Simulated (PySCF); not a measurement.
# CH5F3OSi2: core binding energies at several levels of theory, part 2 of 4

PySCF 2.14.0. Atoms count from 0. The steps go on from the part before.

### Step 4. Core-electron binding energies: PBE0, X2C

What the job is given:

```
{"job": {"kind": "xps", "xc": "PBE0"}, "charge": 0, "multiplicity": 1}
F     -2.156879     0.416320    -0.737424
C     -1.705837     0.025920     0.463343
F     -2.753993    -0.444168     1.153458
F     -1.270464     1.132111     1.096677
Si    -0.286571    -1.273136     0.312021
O      0.963985    -0.538716    -0.460877
Si     1.802051     0.881860    -0.704229
H      0.078317    -1.684263     1.694545
H     -0.790972    -2.419557    -0.485089
H      0.905850     1.894677    -1.331515
H      2.944281     0.580786    -1.609635
H      2.309540     1.400158     0.599485
```

Level: delta-SCF UKS PBE0, pcX-2 on the ionised atom, pcseg-1 elsewhere, spin-free X2C.

Log:

```text
ground state, core basis on atom 0 (F), 162 functions
  cycle   1  E = -995.45798420  |g| = 1.01e+00
  cycle   2  E = -995.14482387  |g| = 1.68e+00
  cycle   3  E = -995.63754840  |g| = 1.11e-01
  cycle   4  E = -995.63901776  |g| = 7.56e-02
  cycle   5  E = -995.64001293  |g| = 7.24e-03
  cycle   6  E = -995.64002378  |g| = 1.14e-03
  cycle   7  E = -995.64002523  |g| = 4.58e-04
  E(ground) = -995.64007029 Eh
hole in F 1s of atom 0
  cycle   1  E = -969.27640606  |g| = 2.60e+00
  cycle   2  E = -969.29409360  |g| = 2.07e+00
  cycle   3  E = -970.12479974  |g| = 4.07e-01
  cycle   4  E = -970.14479410  |g| = 3.03e-01
  cycle   5  E = -970.17437505  |g| = 1.91e-02
  cycle   6  E = -970.17448865  |g| = 6.67e-03
  cycle   7  E = -970.17450420  |g| = 3.30e-03
  cycle   8  E = -970.17450793  |g| = 6.61e-04
  cycle   9  E = -970.17450845  |g| = 1.90e-04
  E(ion) = -970.17456761 Eh   <S^2> = 0.7557   hole on atom = 1.000   binding energy = 692.952 eV
ground state, core basis on atom 1 (C), 162 functions
  cycle   1  E = -995.60083888  |g| = 1.02e-01
  cycle   2  E = -995.59959160  |g| = 1.23e-01
  cycle   3  E = -995.60195301  |g| = 1.40e-02
  cycle   4  E = -995.60198240  |g| = 4.09e-03
  cycle   5  E = -995.60198520  |g| = 3.68e-04
  E(ground) = -995.60212928 Eh
hole in C 1s of atom 1
  cycle   1  E = -984.14968056  |g| = 1.51e+00
  cycle   2  E = -977.25327477  |g| = 3.31e+00
  cycle   3  E = -984.47538242  |g| = 6.47e-01
  cycle   4  E = -984.62962039  |g| = 3.94e-01
  cycle   5  E = -984.67921865  |g| = 1.35e-01
  cycle   6  E = -984.68529670  |g| = 5.03e-02
  cycle   7  E = -984.68615306  |g| = 1.22e-02
  cycle   8  E = -984.68620581  |g| = 2.51e-03
  cycle   9  E = -984.68621203  |g| = 1.14e-03
  cycle  10  E = -984.68621286  |g| = 8.15e-04
  cycle  11  E = -984.68621378  |g| = 3.22e-04
  E(ion) = -984.68634719 Eh   <S^2> = 0.7659   hole on atom = 1.000   binding energy = 297.034 eV
ground state, core basis on atom 4 (Si), 173 functions
  cycle   1  E = -995.66275363  |g| = 2.11e-01
  cycle   2  E = -995.66289469  |g| = 3.69e-02
  cycle   3  E = -995.66297169  |g| = 2.53e-02
  cycle   4  E = -995.66308436  |g| = 5.14e-03
  cycle   5  E = -995.66308713  |g| = 9.30e-04
  cycle   6  E = -995.66308886  |g| = 1.67e-04
  E(ground) = -995.66310758 Eh
hole in Si 1s of atom 4
  cycle   1  E = -926.75814712  |g| = 4.38e+00
  cycle   2  E = -927.20377858  |g| = 1.88e+00
  cycle   3  E = -927.67304622  |g| = 5.91e-01
  cycle   4  E = -927.79251017  |g| = 2.96e-01
  cycle   5  E = -927.82130725  |g| = 8.75e-02
  cycle   6  E = -927.82460967  |g| = 1.65e-02
  cycle   7  E = -927.82468759  |g| = 6.03e-03
  cycle   8  E = -927.82470036  |g| = 1.51e-03
  cycle   9  E = -927.82470054  |g| = 2.42e-04
  E(ion) = -927.82470614 Eh   <S^2> = 0.7518   hole on atom = 1.000   binding energy = 1845.977 eV
hole in Si 2p of atom 4
  cycle   1  E = -991.37074661  |g| = 1.22e+00
  cycle   2  E = -991.43673626  |g| = 9.05e-01
  cycle   3  E = -991.66796970  |g| = 2.32e-01
  cycle   4  E = -991.68591214  |g| = 9.50e-02
  cycle   5  E = -991.68884215  |g| = 2.92e-02
  cycle   6  E = -991.68919839  |g| = 7.78e-03
  cycle   7  E = -991.68921872  |g| = 1.65e-03
  cycle   8  E = -991.68921959  |g| = 5.09e-04
  cycle   9  E = -991.68921941  |g| = 1.49e-04
  E(ion) = -991.68921041 Eh   <S^2> = 0.7522   hole on atom = 1.002   binding energy = 108.135 eV
  2p3/2 = 107.894 eV   2p1/2 = 108.512 eV
ground state, core basis on atom 5 (O), 162 functions
  cycle   1  E = -995.62380894  |g| = 9.38e-02
  cycle   2  E = -995.62351769  |g| = 5.48e-02
  cycle   3  E = -995.62365540  |g| = 4.87e-02
  cycle   4  E = -995.62405636  |g| = 2.11e-03
  cycle   5  E = -995.62405740  |g| = 3.66e-04
  E(ground) = -995.62396862 Eh
hole in O 1s of atom 5
  cycle   1  E = -975.03320112  |g| = 2.24e+00
  cycle   2  E = -974.81953365  |g| = 2.04e+00
  cycle   3  E = -975.84129624  |g| = 2.81e-01
  cycle   4  E = -975.86182048  |g| = 9.20e-02
  cycle   5  E = -975.86431235  |g| = 3.47e-02
  cycle   6  E = -975.86468097  |g| = 5.04e-03
  cycle   7  E = -975.86469080  |g| = 1.52e-03
  cycle   8  E = -975.86469159  |g| = 3.27e-04
  E(ion) = -975.86438557 Eh   <S^2> = 0.7578   hole on atom = 1.000   binding energy = 537.686 eV
ground state, core basis on atom 6 (Si), 173 functions
  cycle   1  E = -995.66018524  |g| = 2.23e-01
  cycle   2  E = -995.65866158  |g| = 1.24e-01
  cycle   3  E = -995.65933136  |g| = 1.05e-01
  cycle   4  E = -995.66135863  |g| = 7.84e-03
  cycle   5  E = -995.66136753  |g| = 1.05e-03
  cycle   6  E = -995.66136681  |g| = 3.30e-04
  E(ground) = -995.66149659 Eh
hole in Si 1s of atom 6
  cycle   1  E = -926.77109663  |g| = 4.38e+00
  cycle   2  E = -927.30682753  |g| = 1.82e+00
  cycle   3  E = -927.73888918  |g| = 4.72e-01
  cycle   4  E = -927.80668018  |g| = 2.68e-01
  cycle   5  E = -927.83263076  |g| = 7.16e-02
  cycle   6  E = -927.83490228  |g| = 6.41e-03
  cycle   7  E = -927.83491140  |g| = 4.33e-03
  cycle   8  E = -927.83491852  |g| = 7.33e-04
  cycle   9  E = -927.83491814  |g| = 1.50e-04
  E(ion) = -927.83502462 Eh   <S^2> = 0.7518   hole on atom = 1.000   binding energy = 1845.652 eV
hole in Si 2p of atom 6
  cycle   1  E = -991.38367653  |g| = 1.22e+00
  cycle   2  E = -991.49683073  |g| = 8.36e-01
  cycle   3  E = -991.68810722  |g| = 1.62e-01
  cycle   4  E = -991.69566989  |g| = 9.83e-02
  cycle   5  E = -991.69913571  |g| = 1.99e-02
  cycle   6  E = -991.69931900  |g| = 3.08e-03
  cycle   7  E = -991.69932178  |g| = 1.46e-03
  cycle   8  E = -991.69932243  |g| = 3.22e-04
  E(ion) = -991.69941539 Eh   <S^2> = 0.7520   hole on atom = 1.002   binding energy = 107.814 eV
  2p3/2 = 107.560 eV   2p1/2 = 108.179 eV
```

It took 73 s on 1 thread of Arm Neoverse V1, shared host; peak memory 0.84 GiB.

Binding energies by hole, beside the orbital energy of the ground state; the difference holds orbital relaxation and, for a density functional, its self-interaction error:

| hole | stands for | environment | ΔSCF (eV; 2p as the shell's mean) | −ε (eV) | ⟨S²⟩ |
| --- | --- | --- | --- | --- | --- |
| F1s on F0 | F0, F2, F3 | fluorine of a CF3 group | 692.95 | 675.6 | 0.756 |
| C1s on C1 | C1 | CF3 carbon | 297.03 | 284.7 | 0.766 |
| Si1s on Si4 | Si4 | silicon bonded to C, O, 2 H | 1845.98 | 1808.0 | 0.752 |
| Si2p on Si4 | Si4 | silicon bonded to C, O, 2 H | 108.10 | 100.8 | 0.752 |
| O1s on O5 | O5 | oxygen bonded to 2 Si | 537.69 | 523.5 | 0.758 |
| Si1s on Si6 | Si6 | silicon bonded to O, 3 H | 1845.65 | 1807.6 | 0.752 |
| Si2p on Si6 | Si6 | silicon bonded to O, 3 H | 107.77 | 100.4 | 0.752 |

Each hole run stands for the others of its class of like atoms.

With the spin-orbit splitting: Si4 2p3/2 107.89, 2p1/2 108.51 eV; Si6 2p3/2 107.56, 2p1/2 108.18 eV. The table gives each 2p level as the mean over the whole 2p shell (two parts 2p3/2, one part 2p1/2), which differs a little from the single hole in the log.

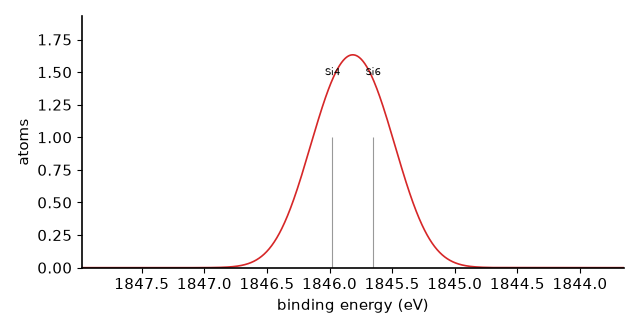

The Si1s photoelectron lines, weighted by the number of atoms. Lines are broadened to a width of 0.60 eV (Gaussian).

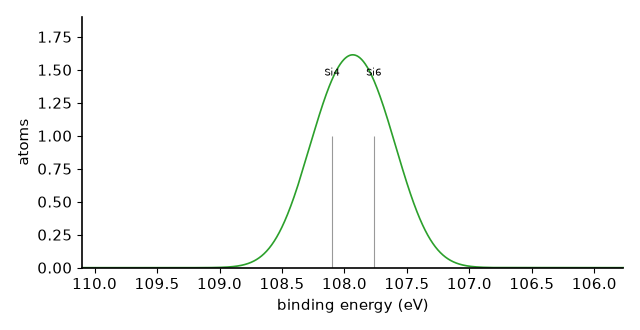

The Si2p photoelectron lines, weighted by the number of atoms. Lines are broadened to a width of 0.60 eV (Gaussian).

### Step 5. Core-electron binding energies: PBE, X2C

The job, as its differences from that of step 4:

```diff
@@ -1,2 +1,2 @@
-{"job": {"kind": "xps", "xc": "PBE0"}, "charge": 0, "multiplicity": 1}
+{"job": {"kind": "xps", "xc": "PBE"}, "charge": 0, "multiplicity": 1}
 F     -2.156879     0.416320    -0.737424
```

Method: delta-SCF UKS PBE, pcX-2 on the ionised atom, pcseg-1 elsewhere, spin-free X2C.

Log:

```text
ground state, core basis on atom 0 (F), 162 functions
  cycle   1  E = -995.39440509  |g| = 1.07e+00
  cycle   2  E = -994.44506046  |g| = 2.48e+00
  cycle   3  E = -995.58011815  |g| = 2.45e-01
  cycle   4  E = -995.58887740  |g| = 1.54e-01
  cycle   5  E = -995.59276917  |g| = 2.38e-02
  cycle   6  E = -995.59292019  |g| = 6.11e-03
  cycle   7  E = -995.59292703  |g| = 2.04e-03
  cycle   8  E = -995.59292998  |g| = 7.35e-04
  cycle   9  E = -995.59292833  |g| = 1.76e-04
  E(ground) = -995.59296614 Eh
hole in F 1s of atom 0
  cycle   1  E = -969.23833347  |g| = 2.61e+00
  cycle   2  E = -967.08755065  |g| = 2.81e+00
  cycle   3  E = -969.49084365  |g| = 1.11e+00
  cycle   4  E = -970.05065166  |g| = 5.13e-01
  cycle   5  E = -970.11607618  |g| = 2.63e-01
  cycle   6  E = -970.13813673  |g| = 8.70e-02
  cycle   7  E = -970.14051300  |g| = 3.96e-02
  cycle   8  E = -970.14105312  |g| = 5.37e-03
  cycle   9  E = -970.14106425  |g| = 1.41e-03
  cycle  10  E = -970.14106443  |g| = 7.04e-04
  cycle  11  E = -970.14106463  |g| = 1.87e-04
  E(ion) = -970.14111952 Eh   <S^2> = 0.7546   hole on atom = 1.000   binding energy = 692.580 eV
ground state, core basis on atom 1 (C), 162 functions
  cycle   1  E = -995.55302972  |g| = 1.12e-01
  cycle   2  E = -995.54967602  |g| = 1.67e-01
  cycle   3  E = -995.55412490  |g| = 2.72e-02
  cycle   4  E = -995.55422464  |g| = 1.14e-02
  cycle   5  E = -995.55424900  |g| = 1.11e-03
  cycle   6  E = -995.55424738  |g| = 5.11e-04
  cycle   7  E = -995.55424877  |g| = 1.36e-04
  E(ground) = -995.55440241 Eh
hole in C 1s of atom 1
  cycle   1  E = -984.12723693  |g| = 1.52e+00
  cycle   2  E = -971.18320374  |g| = 4.34e+00
  cycle   3  E = -984.18932370  |g| = 1.09e+00
  cycle   4  E = -984.43747611  |g| = 8.05e-01
  cycle   5  E = -984.66270220  |g| = 1.07e-01
  cycle   6  E = -984.66439477  |g| = 9.37e-02
  cycle   7  E = -984.66741448  |g| = 2.13e-02
  cycle   8  E = -984.66757613  |g| = 6.18e-03
  cycle   9  E = -984.66758905  |g| = 3.59e-03
  cycle  10  E = -984.66759314  |g| = 9.30e-04
  cycle  11  E = -984.66759345  |g| = 1.33e-04
  E(ion) = -984.66774051 Eh   <S^2> = 0.7623   hole on atom = 1.000   binding energy = 296.241 eV
ground state, core basis on atom 4 (Si), 173 functions
  cycle   1  E = -995.61662038  |g| = 2.70e-01
  cycle   2  E = -995.61657775  |g| = 5.93e-02
  cycle   3  E = -995.61651316  |g| = 5.40e-02
  cycle   4  E = -995.61704759  |g| = 1.54e-02
  cycle   5  E = -995.61708992  |g| = 3.22e-03
  cycle   6  E = -995.61709415  |g| = 8.20e-04
  cycle   7  E = -995.61709500  |g| = 2.08e-04
  E(ground) = -995.61710259 Eh
hole in Si 1s of atom 4
  cycle   1  E = -926.74963728  |g| = 4.42e+00
  cycle   2  E = -925.00247308  |g| = 2.77e+00
  cycle   3  E = -923.24313803  |g| = 2.22e+00
  cycle   4  E = -927.72114362  |g| = 4.71e-01
  cycle   5  E = -927.69291326  |g| = 5.89e-01
  cycle   6  E = -927.81361710  |g| = 1.58e-01
  cycle   7  E = -927.82642943  |g| = 3.91e-02
  cycle   8  E = -927.82688563  |g| = 1.69e-02
  cycle   9  E = -927.82698098  |g| = 3.76e-03
  cycle  10  E = -927.82698680  |g| = 1.71e-03
  cycle  11  E = -927.82698526  |g| = 3.11e-04
  E(ion) = -927.82697825 Eh   <S^2> = 0.7514   hole on atom = 1.000   binding energy = 1844.663 eV
hole in Si 2p of atom 4
  cycle   1  E = -991.33771656  |g| = 1.23e+00
  cycle   2  E = -989.96095200  |g| = 1.75e+00
  cycle   3  E = -991.51648282  |g| = 4.76e-01
  cycle   4  E = -991.64928223  |g| = 1.81e-01
  cycle   5  E = -991.65377408  |g| = 1.37e-01
  cycle   6  E = -991.66027216  |g| = 2.05e-02
  cycle   7  E = -991.66047377  |g| = 7.68e-03
  cycle   8  E = -991.66049241  |g| = 3.29e-03
  cycle   9  E = -991.66049523  |g| = 7.91e-04
  cycle  10  E = -991.66049609  |g| = 3.22e-04
  E(ion) = -991.66046796 Eh   <S^2> = 0.7515   hole on atom = 1.002   binding energy = 107.666 eV
  2p3/2 = 107.414 eV   2p1/2 = 108.040 eV
ground state, core basis on atom 5 (O), 162 functions
  cycle   1  E = -995.57640338  |g| = 1.18e-01
  cycle   2  E = -995.57511562  |g| = 9.53e-02
  cycle   3  E = -995.57535299  |g| = 9.11e-02
  cycle   4  E = -995.57679466  |g| = 6.32e-03
  cycle   5  E = -995.57680712  |g| = 1.38e-03
  cycle   6  E = -995.57680750  |g| = 4.72e-04
  E(ground) = -995.57669975 Eh
hole in O 1s of atom 5
  cycle   1  E = -974.99591152  |g| = 2.26e+00
  cycle   2  E = -974.17908129  |g| = 2.47e+00
  cycle   3  E = -975.75178354  |g| = 4.64e-01
  cycle   4  E = -975.78656532  |g| = 3.45e-01
  cycle   5  E = -975.82599435  |g| = 1.01e-01
  cycle   6  E = -975.82933324  |g| = 2.01e-02
  cycle   7  E = -975.82951828  |g| = 4.88e-03
  cycle   8  E = -975.82952808  |g| = 1.21e-03
  cycle   9  E = -975.82952794  |g| = 4.72e-04
  E(ion) = -975.82912022 Eh   <S^2> = 0.7563   hole on atom = 1.000   binding energy = 537.359 eV
ground state, core basis on atom 6 (Si), 173 functions
  cycle   1  E = -995.61404782  |g| = 2.81e-01
  cycle   2  E = -995.60978018  |g| = 1.80e-01
  cycle   3  E = -995.60760106  |g| = 2.04e-01
  cycle   4  E = -995.61540720  |g| = 2.02e-02
  cycle   5  E = -995.61548146  |g| = 4.03e-03
  cycle   6  E = -995.61548355  |g| = 1.47e-03
  cycle   7  E = -995.61548484  |g| = 2.43e-04
  E(ground) = -995.61566076 Eh
hole in Si 1s of atom 6
  cycle   1  E = -926.75935508  |g| = 4.41e+00
  cycle   2  E = -925.26919743  |g| = 2.63e+00
  cycle   3  E = -918.62166236  |g| = 3.18e+00
  cycle   4  E = -927.60749393  |g| = 6.70e-01
  cycle   5  E = -927.71611175  |g| = 5.43e-01
  cycle   6  E = -927.81783533  |g| = 1.84e-01
  cycle   7  E = -927.83229941  |g| = 4.77e-02
  cycle   8  E = -927.83297440  |g| = 2.62e-02
  cycle   9  E = -927.83320083  |g| = 6.23e-03
  cycle  10  E = -927.83322004  |g| = 1.48e-03
  cycle  11  E = -927.83322311  |g| = 8.02e-04
  cycle  12  E = -927.83322179  |g| = 1.73e-04
  E(ion) = -927.83336487 Eh   <S^2> = 0.7514   hole on atom = 1.000   binding energy = 1844.450 eV
hole in Si 2p of atom 6
  cycle   1  E = -991.34735769  |g| = 1.23e+00
  cycle   2  E = -989.76059921  |g| = 1.65e+00
  cycle   3  E = -991.40779436  |g| = 6.84e-01
  cycle   4  E = -991.63978580  |g| = 2.21e-01
  cycle   5  E = -991.64698776  |g| = 2.26e-01
  cycle   6  E = -991.66612792  |g| = 3.34e-02
  cycle   7  E = -991.66657669  |g| = 1.59e-02
  cycle   8  E = -991.66665900  |g| = 5.44e-03
  cycle   9  E = -991.66666863  |g| = 9.60e-04
  cycle  10  E = -991.66666891  |g| = 3.74e-04
  E(ion) = -991.66679647 Eh   <S^2> = 0.7514   hole on atom = 1.002   binding energy = 107.454 eV
  2p3/2 = 107.188 eV   2p1/2 = 107.815 eV
```

Wall time 33 s (1 thread of Arm Neoverse V1, shared host); peak memory 0.62 GiB.

The holes in one table. −ε is the ground-state orbital energy:

| hole | stands for | environment | ΔSCF (eV; 2p as the shell's mean) | −ε (eV) | ⟨S²⟩ |
| --- | --- | --- | --- | --- | --- |
| F1s on F0 | F0, F2, F3 | fluorine of a CF3 group | 692.58 | 661.5 | 0.755 |
| C1s on C1 | C1 | CF3 carbon | 296.24 | 275.1 | 0.762 |
| Si1s on Si4 | Si4 | silicon bonded to C, O, 2 H | 1844.66 | 1784.7 | 0.751 |
| Si2p on Si4 | Si4 | silicon bonded to C, O, 2 H | 107.62 | 95.2 | 0.751 |
| O1s on O5 | O5 | oxygen bonded to 2 Si | 537.36 | 511.0 | 0.756 |
| Si1s on Si6 | Si6 | silicon bonded to O, 3 H | 1844.45 | 1784.4 | 0.751 |
| Si2p on Si6 | Si6 | silicon bonded to O, 3 H | 107.40 | 94.9 | 0.751 |

Each hole run stands for the others of its class of like atoms.

With the spin-orbit splitting: Si4 2p3/2 107.41, 2p1/2 108.04 eV; Si6 2p3/2 107.19, 2p1/2 107.81 eV. The table gives each 2p level as the mean over the whole 2p shell (two parts 2p3/2, one part 2p1/2), which differs a little from the single hole in the log.

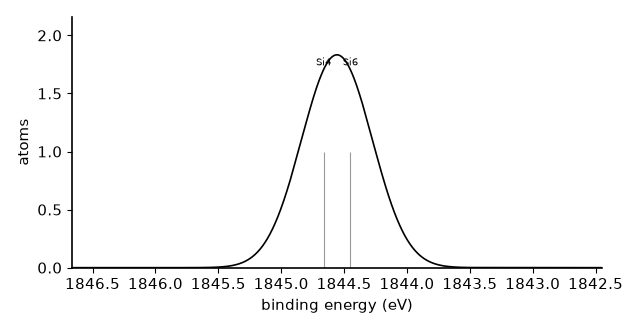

The Si1s photoelectron lines, weighted by the number of atoms. Lines are broadened to a width of 0.60 eV (Gaussian).

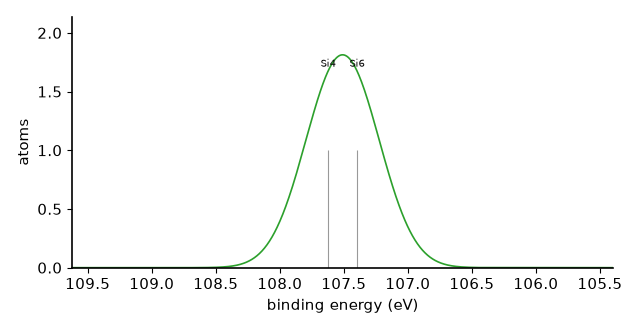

The Si2p photoelectron lines, weighted by the number of atoms. Lines are broadened to a width of 0.60 eV (Gaussian).

[end of part 2 of 4]
